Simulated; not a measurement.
## Electronic structure of C$_{3}$H$_{10}$FHfNO$_{2}$ in real space

The calculation's input:

```
crystal:
  periodic: [false, false, false]
  atoms:
    - {symbol: C, position_ang: [2.048471, -0.577341, 0.809689]}
    - {symbol: C, position_ang: [0.571220, -0.538966, 1.173394]}
    - {symbol: N, position_ang: [-0.317514, -0.380602, 0.041603]}
    - {symbol: C, position_ang: [-0.385841, -1.533730, -0.828498]}
    - {symbol: Hf, position_ang: [-1.475815, 1.208158, -0.447803]}
    - {symbol: O, position_ang: [-1.348458, 2.446632, 1.027608]}
    - {symbol: O, position_ang: [-0.885237, 1.981084, -2.120501]}
    - {symbol: F, position_ang: [-3.267080, 0.542067, -0.725471]}
    - {symbol: H, position_ang: [2.342465, 0.341561, 0.296306]}
    - {symbol: H, position_ang: [2.283948, -1.420209, 0.156280]}
    - {symbol: H, position_ang: [2.660877, -0.677977, 1.709369]}
    - {symbol: H, position_ang: [0.309237, -1.460083, 1.717611]}
    - {symbol: H, position_ang: [0.395877, 0.288995, 1.867230]}
    - {symbol: H, position_ang: [-1.146567, -1.391096, -1.606143]}
    - {symbol: H, position_ang: [0.560442, -1.738842, -1.345415]}
    - {symbol: H, position_ang: [-0.669761, -2.438856, -0.272852]}
    - {symbol: H, position_ang: [-1.351100, 3.306951, 1.434970]}
    - {symbol: H, position_ang: [-0.325144, 2.042263, -2.887369]}
basis:
  gaussian: {orbitals: def2-TZVPP}
hamiltonian: {xc: pbe0, dispersion: d4}
output: {orbitals: {seedname: orbitals}}
```

Launched as:

```sh
dft run in.yaml --threads 4 --pin off --events-out ev --progress --plain --max-ram 41984MiB --backend cuda --devices 0, --max-vram 37GiB
```

Geometry: PBE0-D4/def2-TZVP; core potentials replace the inner electrons of Hf.

Computed with RKS PBE0-D4/def2-TZVPP.

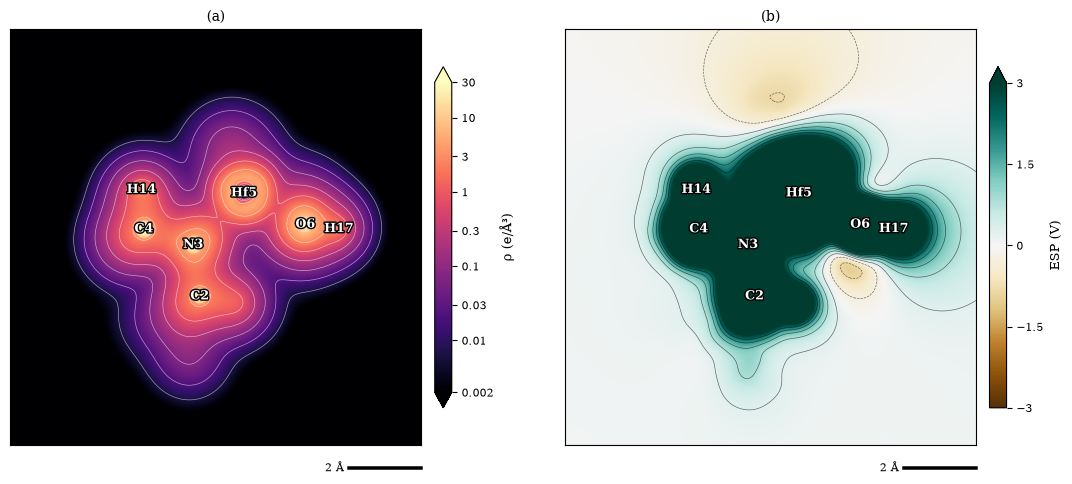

Figure 1. (a) electron density; (b) electrostatic potential on the plane of atoms N3, C4 and H14.

What does the map show?

The plane passes through C, N, Hf, O and H nuclei.
C–N (1.45 Å): the density is about 1.9 e/Å³ at the midpoint.
Hf–O (1.93 Å): ρ at the midpoint is about 0.87 e/Å³.
Hf–N (2.03 Å): the density is about 0.84 e/Å³ at the midpoint.
C–Hf (2.98 Å): ρ at the midpoint is about 0.45 e/Å³.
O–H (0.95 Å): the density is about 3.9 e/Å³ at the midpoint.
In this plane, outside the dense part of the molecule, the potential is most negative (−1.0 V) near O6.

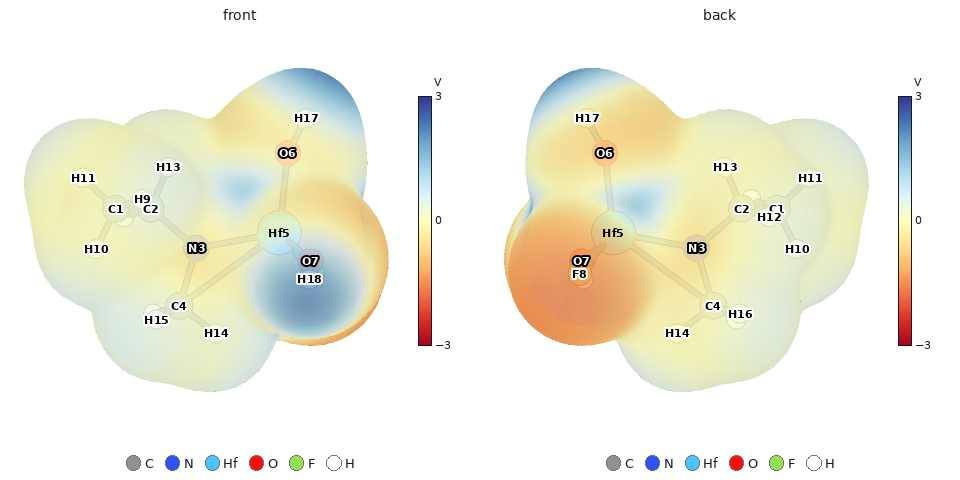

Figure 2. The electrostatic potential painted on the density surface at 0.001 e/bohr³, seen from the front and from behind; the colour scale runs from red (negative) to blue (positive).

Describe the electrostatic potential map.

The most negative region (about −1.5 V) lies over F8, the most positive (about +2.0 V) over H17 and H18.

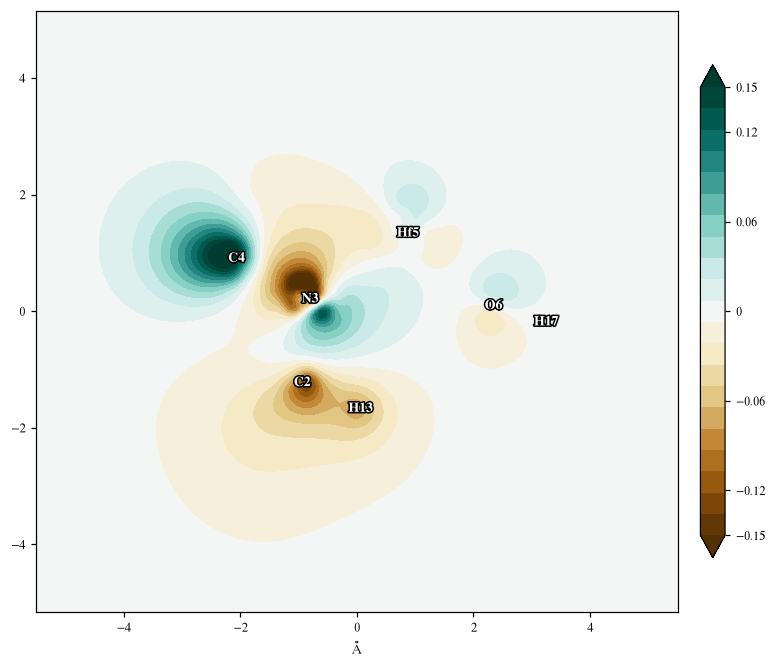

Figure 3. The HOMO on the plane of atoms N3, Hf5 and O6 (values in Å⁻³ᐟ²; the overall sign is arbitrary).

Describe this orbital and give its energy.

Its weight (Hirshfeld) is mainly on N3 (about 50 %), Hf5 (about 10 %), C4 (about 10 %) and C2 (about 5 %). Its energy is −6.37 eV.

The PBE0-D4/def2-TZVPP single point behind this (18 atoms in its input) took 2.6 s (wall time) on one NVIDIA H100 GPU, with 4 threads (processor not recorded). The GPU was shared with other jobs. The program was a development build.
